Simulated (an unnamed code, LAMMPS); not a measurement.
# Amorphous TiO2 at 3.34 g/cm^3 (84 atoms): geometry optimisation, part 3 of 4

Aim: bring amorphous TiO2 at 3.34 g/cm^3 (84 atoms) to a nearby minimum of the energy and see what moves.

unnamed code; Kohn-Sham DFT, PBE, PAW (set soft_2), plane waves.

The cell: 28 Ti and 56 O. The quench rate of 50 K/ps is orders of magnitude faster than experiment. The network of bonds at the start is that of the classical potential that made the cell. Only the Γ point is sampled in the main run, in a cell whose shortest periodic width is 10 Å.

So far. Step 4 (Relaxation): The relaxation changed the energy by -41.4 meV/atom, and atoms moved by 0.28 Å r.m.s., 0.78 Å at most.

## (6) Single point at the relaxed geometry

The electronic structure is read at the final geometry, in a run of its own.

File input.yaml:

```yaml
crystal:
  lattice:
    - [10.3626, 0.0, 0.0]
    - [0.0, 10.3626, 0.0]
    - [0.0, 0.0, 10.3626]
  atoms:
    - { symbol: Ti, position: [0.34959, 0.79087, 0.58057] }
    - { symbol: Ti, position: [0.78672, 0.05119, 0.14287] }
    - { symbol: Ti, position: [0.73212, 0.75052, 0.01129] }
    - { symbol: Ti, position: [0.02617, 0.88056, 0.49581] }
    - { symbol: Ti, position: [0.2423, 0.29636, 0.00647] }
    - { symbol: Ti, position: [0.23717, 0.10087, 0.22765] }
    - { symbol: Ti, position: [0.85191, 0.67379, 0.31707] }
    - { symbol: Ti, position: [0.58465, 0.88435, 0.36412] }
    - { symbol: Ti, position: [0.78593, 0.29765, 0.70115] }
    - { symbol: Ti, position: [0.39188, 0.65385, 0.29175] }
    - { symbol: Ti, position: [0.3753, 0.08412, 0.55015] }
    - { symbol: Ti, position: [0.01872, 0.13859, 0.90253] }
    - { symbol: Ti, position: [0.60198, 0.58646, 0.67781] }
    - { symbol: Ti, position: [0.33209, 0.38123, 0.6169] }
    - { symbol: Ti, position: [0.67536, 0.15098, 0.42147] }
    - { symbol: Ti, position: [0.44111, 0.34148, 0.29288] }
    - { symbol: Ti, position: [0.97998, 0.19284, 0.39304] }
    - { symbol: Ti, position: [0.70265, 0.43878, 0.18424] }
    - { symbol: Ti, position: [0.10217, 0.78565, 0.18558] }
    - { symbol: Ti, position: [0.51495, 0.44216, 0.90458] }
    - { symbol: Ti, position: [0.43413, 0.73145, 0.90283] }
    - { symbol: Ti, position: [0.74856, 0.89306, 0.65122] }
    - { symbol: Ti, position: [0.87444, 0.4762, 0.50152] }
    - { symbol: Ti, position: [0.99642, 0.47223, 0.10422] }
    - { symbol: Ti, position: [0.00614, 0.80787, 0.84698] }
    - { symbol: Ti, position: [0.05556, 0.48507, 0.78903] }
    - { symbol: Ti, position: [0.27867, 0.99829, 0.85766] }
    - { symbol: Ti, position: [0.60203, 0.11907, 0.87459] }
    - { symbol: O, position: [0.05059, 0.79563, 0.01699] }
    - { symbol: O, position: [0.47924, 0.79646, 0.24933] }
    - { symbol: O, position: [0.07503, 0.66701, 0.77509] }
    - { symbol: O, position: [0.5743, 0.81053, 0.97334] }
    - { symbol: O, position: [0.88495, 0.18766, 0.79313] }
    - { symbol: O, position: [0.85489, 0.36671, 0.14495] }
    - { symbol: O, position: [0.29977, 0.84428, 0.93031] }
    - { symbol: O, position: [0.98617, 0.62133, 0.19991] }
    - { symbol: O, position: [0.83062, 0.78619, 0.86643] }
    - { symbol: O, position: [0.96552, 0.5193, 0.94399] }
    - { symbol: O, position: [0.92904, 0.0944, 0.04367] }
    - { symbol: O, position: [0.99579, 0.36357, 0.43565] }
    - { symbol: O, position: [0.3541, 0.3777, 0.4389] }
    - { symbol: O, position: [0.09885, 0.30792, 0.88346] }
    - { symbol: O, position: [0.4783, 0.50384, 0.24044] }
    - { symbol: O, position: [0.53229, 0.16258, 0.52442] }
    - { symbol: O, position: [0.60119, 0.38957, 0.04564] }
    - { symbol: O, position: [0.18021, 0.81054, 0.52688] }
    - { symbol: O, position: [0.67426, 0.00072, 0.77065] }
    - { symbol: O, position: [0.34962, 0.24262, 0.16917] }
    - { symbol: O, position: [0.16319, 0.41899, 0.1077] }
    - { symbol: O, position: [0.23434, 0.67461, 0.22428] }
    - { symbol: O, position: [0.92693, 0.86566, 0.64463] }
    - { symbol: O, position: [0.83598, 0.13624, 0.30287] }
    - { symbol: O, position: [0.42964, 0.71497, 0.72456] }
    - { symbol: O, position: [0.19801, 0.9335, 0.20153] }
    - { symbol: O, position: [0.43484, 0.07677, 0.88597] }
    - { symbol: O, position: [0.20103, 0.11797, 0.00075] }
    - { symbol: O, position: [0.789, 0.87602, 0.1213] }
    - { symbol: O, position: [0.3031, 0.21228, 0.65103] }
    - { symbol: O, position: [0.79757, 0.23195, 0.53561] }
    - { symbol: O, position: [0.71319, 0.46815, 0.60586] }
    - { symbol: O, position: [0.4566, 0.90871, 0.49703] }
    - { symbol: O, position: [0.92552, 0.42409, 0.68896] }
    - { symbol: O, position: [0.39424, 0.65825, 0.46918] }
    - { symbol: O, position: [0.77585, 0.5049, 0.35229] }
    - { symbol: O, position: [0.31541, 0.96094, 0.68347] }
    - { symbol: O, position: [0.63495, 0.28302, 0.80168] }
    - { symbol: O, position: [0.98095, 0.83052, 0.32557] }
    - { symbol: O, position: [0.73612, 0.61133, 0.12976] }
    - { symbol: O, position: [0.66798, 0.11519, 0.03605] }
    - { symbol: O, position: [0.93103, 0.63768, 0.48011] }
    - { symbol: O, position: [0.46938, 0.45973, 0.69999] }
    - { symbol: O, position: [0.61447, 0.29772, 0.30892] }
    - { symbol: O, position: [0.09081, 0.18596, 0.25674] }
    - { symbol: O, position: [0.71435, 0.76751, 0.35929] }
    - { symbol: O, position: [0.71373, 0.97971, 0.50173] }
    - { symbol: O, position: [0.37188, 0.33538, 0.90214] }
    - { symbol: O, position: [0.63651, 0.57979, 0.84702] }
    - { symbol: O, position: [0.19458, 0.46329, 0.67816] }
    - { symbol: O, position: [0.08283, 0.98586, 0.82631] }
    - { symbol: O, position: [0.41074, 0.57635, 0.97184] }
    - { symbol: O, position: [0.66521, 0.74439, 0.62403] }
    - { symbol: O, position: [0.61873, 0.03282, 0.28032] }
    - { symbol: O, position: [0.03953, 0.05602, 0.48931] }
    - { symbol: O, position: [0.30694, 0.09794, 0.38985] }
kpoints:
  mp_grid: { grid: [1, 1, 1] }
hamiltonian:
  xc: pbe
scf:
  occupations: { method: fermi_dirac, width: 0.025 }
output:
  forces: true
  stress: true
  populations: true
  dos:
    method: { smearing: { sigma: 0.08 } }
    de: 0.05
    projected: { site_lists: { O: [O], Ti: [Ti] } }
  eigenvalues: true
  write_density: true
  write_potential: true
  volumetric_format: npy
```

Command:

```
> dft run input.yaml --threads 4 --pin off --max-ram 8192MiB --backend cpu --events-out ev --progress --plain --runs-dir out
```

Numbers of over 12 decimals in the logs are rounded to 6 here.

What it wrote:

```text
[...]
Crystal: 84 atoms, lattice volume = 1112.772 Å³
Basis set: ecut = 420 eV, 21823 PW (Γ), exchange–correlation on 144×144×144 points (8 copies of the dense FFT grid, shifted against one another)
Bands: 420, of which v1, the nominal top of the filled ones, is band 336 counted from 1 (335 counted from 0)
Symmetry: 1 space group operations
[...]
k-points: 1
[...]
SCF iter   1: F=—  HF=-101875.361370 eV  |F-HF|=—  |Δ(HF+E_count)|=         —  Δρ=4.43e-3  dr2=2.30e-1  ethr=1.77e-3  ⟨swp⟩=4.0  Hψ=1540  notcnv=0  defer=38
[...]
SCF iter  12: F=-101875.346370 eV  HF=-101875.346370 eV  |F-HF|=5.57e-9  |Δ(HF+E_count)|=   1.09e-7  Δρ=2.15e-6  dr2=6.97e-8  ethr=1.49e-11  ⟨swp⟩=15.0  Hψ=2823  notcnv=0
SCF 1 converged in 12 iterations: F = -101875.346370 eV  dr2 = 6.97e-8
[...]
SCF converged after 12 iterations
Free energy (F): -101875.346370 eV
[...]
Internal energy: -101875.346370 eV  (E = F + TS)
E sigma→0 (E₀):  -101875.346370 eV
Fermi energy:    6.654147 eV
[...]
--- Forces (eV/Å), atoms counted from 1 ---
  atom   1  Ti     0.00709919    -0.01455666    -0.00391209
  atom   2  Ti    -0.00657904     0.00063472    -0.00184340
  atom   3  Ti    -0.00947335     0.00566522    -0.00057367
  atom   4  Ti    -0.00304320    -0.00147248    -0.01184972
  atom   5  Ti     0.01567848    -0.00435982    -0.00499346
  atom   6  Ti    -0.00353921     0.01086841    -0.01453768
  atom   7  Ti    -0.02416496     0.00431651     0.00062506
  atom   8  Ti     0.00217430    -0.02725901    -0.01617715
  atom   9  Ti    -0.00500207    -0.00111446     0.00612194
  atom  10  Ti     0.00035576     0.00846527     0.01283317
  atom  11  Ti    -0.00367405     0.00777345    -0.00191086
  atom  12  Ti     0.01667560     0.00742682     0.00748161
  atom  13  Ti    -0.00643769     0.01555136     0.00306612
  atom  14  Ti    -0.00202258    -0.01794623    -0.00418287
[...]
atom  83  O      0.00385775     0.00247626     0.00540406
  atom  84  O      0.00763431     0.00113232     0.00395538
  max |Σ_I F_I| component: 7.39e-5 eV/Å
--- Stress (GPa, compression-positive) ---
        3.006786       0.167827      -0.434793
        0.167828       2.433678      -0.100296
       -0.434793      -0.100296       1.187002
  P = ⅓ Tr σ = 2.2092 GPa (22.092 kbar)
--- Band table (eV) ---
[...]
--- Löwdin populations: 84 sites ---
  site symbol       q [e]
     0     Ti     10.6591
     1     Ti     10.6460
     2     Ti     10.6594
[...]
83      O      6.5958
  spilling = 0.003438 (of n_electrons = 672.000000)
```

Run time: 25 s. Hardware: 4 threads of Arm Neoverse V1, shared host; peak memory 1.5 GiB; 95 s of CPU time.

The run gave:

| Property | Result |
| --- | --- |
| free energy | -101875.3464 eV |
| free energy per atom | -1212.8017 eV/atom |
| SCF cycles | 12 |
| pressure | 2.209 GPa |
| r.m.s. force component | 0.00863 eV/Å |
| longest force | 0.0361 eV/Å |
| Fermi energy | 6.654 eV |
| gap (highest filled to lowest empty level) | 2.847 eV |
| spilling of the projection | 0.003438 |

Löwdin charges by element and coordination (they lack the spilled electrons, 0.028 e an atom on average):

```tsv
element	coordination	atoms	mean charge (e)	spread	least	most
O	all	56	-0.622	0.0465	-0.723	-0.547
O	2	33	-0.589	0.0226	-0.642	-0.547
O	3	22	-0.667	0.0256	-0.713	-0.624
O	4	1	-0.723	0	-0.723	-0.723
Ti	all	28	1.33	0.0168	1.30	1.37
Ti	4	8	1.33	0.0131	1.31	1.34
Ti	5	16	1.33	0.0192	1.30	1.37
Ti	6	4	1.32	0.0108	1.31	1.33
```

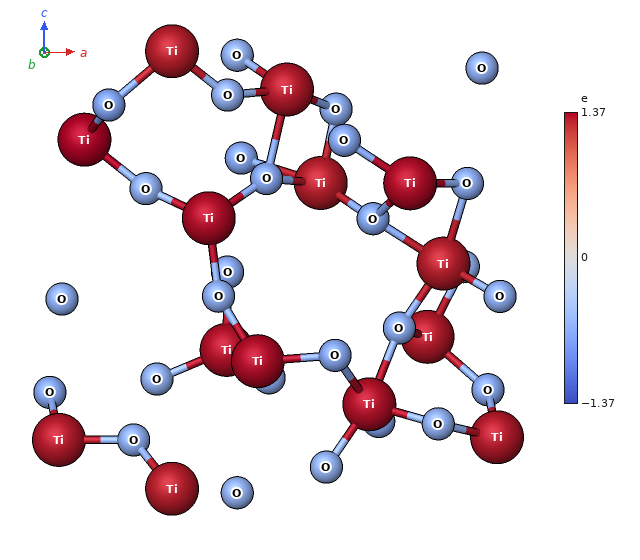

Atoms coloured by Löwdin charge. Drawn is a slice 5 Å thick, seen along the normal of the ac plane. Bonds to atoms that aren't drawn are left out.

Density of states as counts of states in windows of 1 eV (from the Fermi level), total and the larger projections:

```tsv
from (eV)	to (eV)	total	O p	Ti d	O s
-18	-17	88.6	0.2	6.5	75.6
-17	-16	10.1	0.0	0.7	8.9
-16	-6	0.0	0.0	0.0	0.0
-6	-5	42.2	29.3	10.4	0.2
-5	-4	104.1	74.7	25.3	0.4
-4	-3	71.0	56.6	11.9	0.5
-3	-2	81.8	71.6	8.1	0.6
-2	-1	36.9	34.3	2.0	0.2
-1	1	0.0	0.0	0.0	0.0
1	2	30.2	2.3	27.0	0.3
2	3	77.1	10.2	63.3	1.3
```

Between -26 and -18 eV lie 13 more states.

The stored curve holds about 448 of the 672 electrons; the rest, give or take the few that broadening carries across the Fermi level, lie in deeper levels below its range.

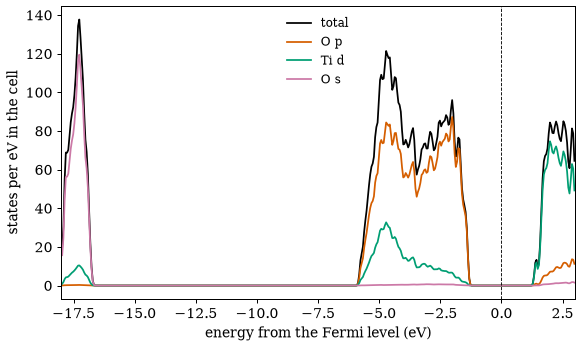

Total and projected density of states, with the broadening of the input.

The levels nearest the highest filled one (over half full), pooled over k-points and spins:

```tsv
level less the highest filled one (eV)	occupation
-0.216	2
-0.175	2
-0.107	2
-0.0971	2
-0.0028	2
0	2
2.85	0
3.02	0
3.11	0
3.12	0
3.14	0
3.19	0
```

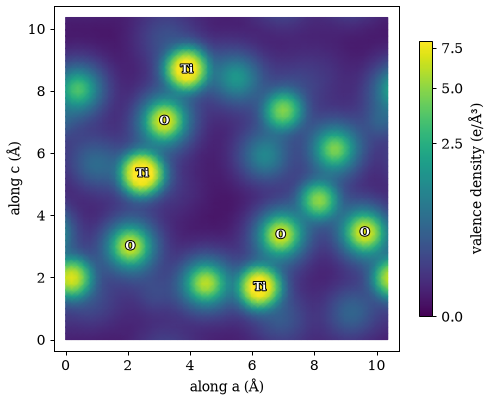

Valence density in the ac plane at fractional y = 0.101, with atoms of Ti and O within 0.2 Å of it. It is the smooth field of the valence electrons, not physical close to the nuclei. The map starts off the cell's origin, so that atoms lie inside it. The colour scale is stretched toward low values.

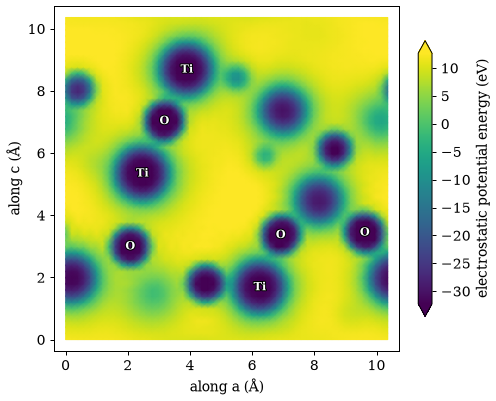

Electrostatic potential energy in the ac plane at fractional y = 0.101, with atoms of Ti and O within 0.2 Å of it. With pseudopotentials it is smooth inside the atoms' cores, unlike the true potential. The map starts off the cell's origin, so that atoms lie inside it.

Mean Löwdin charges: O -0.62, Ti +1.33 e (they miss 0.34 % of the electrons, so they add up to more than the cell's charge). The largest share in the top eV of filled states is O p (92 % of the projected weight), and in the lowest eV of empty states Ti d (89 % of the projected weight).

The surroundings of Ti20, which has 6 bonded neighbours where the commonest count for Ti is 5, nearest first, numbered as they follow in the input and with coordinates relative to it.

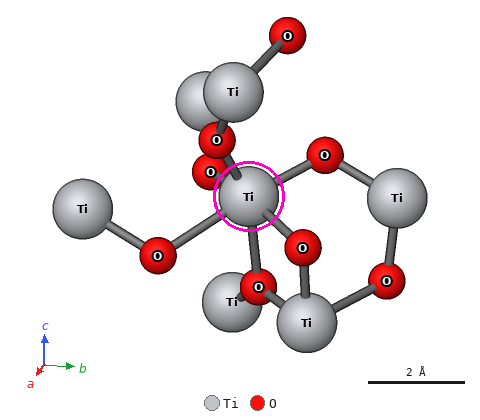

The atoms of the table, within 3.6 Å (arrows a, b, c point along x, y, z); some may hide others; the central atom is ringed.

```tsv
atom	x	y	z	distance (Å)	bonds	Löwdin charge (e)
Ti20	0.00	0.00	0.00	0.00	6	1.31
O45	0.89	-0.54	1.46	1.80	2	-0.57
O76	-1.48	-1.11	-0.03	1.85	2	-0.57
O80	-1.08	1.39	0.70	1.89	2	-0.58
O77	1.26	1.43	-0.60	1.99	2	-0.63
O71	-0.47	0.18	-2.12	2.18	3	-0.67
O66	1.24	-1.65	-1.07	2.32	3	-0.68
Ti13	0.90	1.50	-2.35	2.93	5	1.30
Ti21	-0.84	3.00	-0.02	3.11	4	1.31
Ti5	-2.83	-1.51	1.06	3.37	5	1.30
Ti28	0.90	-3.35	-0.31	3.48	4	1.33
Ti18	1.95	-0.04	2.90	3.49	6	1.33
O53	-0.88	2.83	-1.87	3.50	3	-0.67
O43	-0.38	0.64	3.48	3.56	3	-0.62
Ti14	-1.89	-0.63	-2.98	3.59	4	1.34
```

The column of bonds counts only the pairs O-Ti within 2.64 Å; other neighbours, such as metal atoms beside each other in a compound, aren't counted, and periodic images can show an atom twice.

## (7) K-mesh 2×2×2

Large cells are often run on few k-points; this run checks whether the reference had enough.

Changes to input.yaml since step 6:

```diff
@@ -8,3 +8,3 @@
 kpoints:
-  mp_grid: { grid: [1, 1, 1] }
+  mp_grid: { grid: [2, 2, 2] }
 hamiltonian:
@@ -22,4 +22 @@
   eigenvalues: true
-  write_density: true
-  write_potential: true
-  volumetric_format: npy
```

What it wrote:

```text
[...]
Crystal: 84 atoms, lattice volume = 1112.772 Å³
Basis set: ecut = 420 eV, 21823 PW (Γ), exchange–correlation on 144×144×144 points (8 copies of the dense FFT grid, shifted against one another)
Bands: 420, of which v1, the nominal top of the filled ones, is band 336 counted from 1 (335 counted from 0)
Symmetry: 1 space group operations
[...]
k-points: 8
[...]
SCF iter   1: F=—  HF=-101875.348223 eV  |F-HF|=—  |Δ(HF+E_count)|=         —  Δρ=4.39e-3  dr2=2.25e-1  ethr=1.77e-3  ⟨swp⟩=4.1  Hψ=12311  notcnv=0  defer=304
[...]
SCF iter  11: F=—  HF=-101875.333619 eV  |F-HF|=—  |Δ(HF+E_count)|=   1.50e-7  Δρ=3.46e-6  dr2=1.78e-7  ethr=1.13e-10  ⟨swp⟩=2.0  Hψ=4133  notcnv=0  defer=616
SCF iter  12: F=-101875.333619 eV  HF=-101875.333619 eV  |F-HF|=4.29e-9  |Δ(HF+E_count)|=   1.04e-7  Δρ=2.09e-6  dr2=6.69e-8  ethr=1.49e-11  ⟨swp⟩=11.1  Hψ=13797  notcnv=0
SCF 1 converged in 12 iterations: F = -101875.333619 eV  dr2 = 6.69e-8
[...]
SCF converged after 12 iterations
Free energy (F): -101875.333619 eV
[...]
Internal energy: -101875.333619 eV  (E = F + TS)
E sigma→0 (E₀):  -101875.333619 eV
Fermi energy:    6.664457 eV
[...]
Σ components = -101875.333619   (vs F -101875.333619, Δ=0.00e0)
--- Forces (eV/Å), atoms counted from 1 ---
  atom   1  Ti     0.03441930    -0.01033644    -0.00120403
  atom   2  Ti    -0.00874510     0.00448400    -0.00060153
  atom   3  Ti     0.00350808    -0.00493917     0.00090611
  atom   4  Ti     0.02802788    -0.01273914    -0.02062164
[...]
atom  84  O      0.01236338     0.00707144    -0.01172018
  max |Σ_I F_I| component: 6.97e-5 eV/Å
--- Stress (GPa, compression-positive) ---
        3.011621       0.169878      -0.438622
        0.169878       2.422217      -0.094203
       -0.438622      -0.094203       1.196350
  P = ⅓ Tr σ = 2.2101 GPa (22.101 kbar)
--- Band table (eV; the first three rows and the last of 8) ---
[...]
--- Löwdin populations: 84 sites ---
  site symbol       q [e]
     0     Ti     10.6563
     1     Ti     10.6443
     2     Ti     10.6574
[...]
83      O      6.5964
  spilling = 0.003437 (of n_electrons = 672.000000)
```

Wall time 4 min (4 threads); peak memory 5.9 GiB; 16 min of CPU time.

The program notes that it cut back its work space to fit the memory limit.

Geometry and reference: those of the single point at the relaxed geometry.

Forces differ from those of the single point at the relaxed geometry by 12 meV/Å r.m.s.; the energy by +0.15 meV/atom and the gap by -0.042 eV. It took 4 min and 12 cycles; the reference's time can't be set against it, since the two runs asked for unlike analyses.

[end of part 3 of 4]

[Logs are printed without paths, hosts, clocks, repeated set-up lines and the standing remarks that a program may print on its own settings, such as how far it seeks lower states.]

[Hosts, paths, dates, database ids (printed as entryN), source tags and the programs' standing remarks are cut or masked in the printed files.]
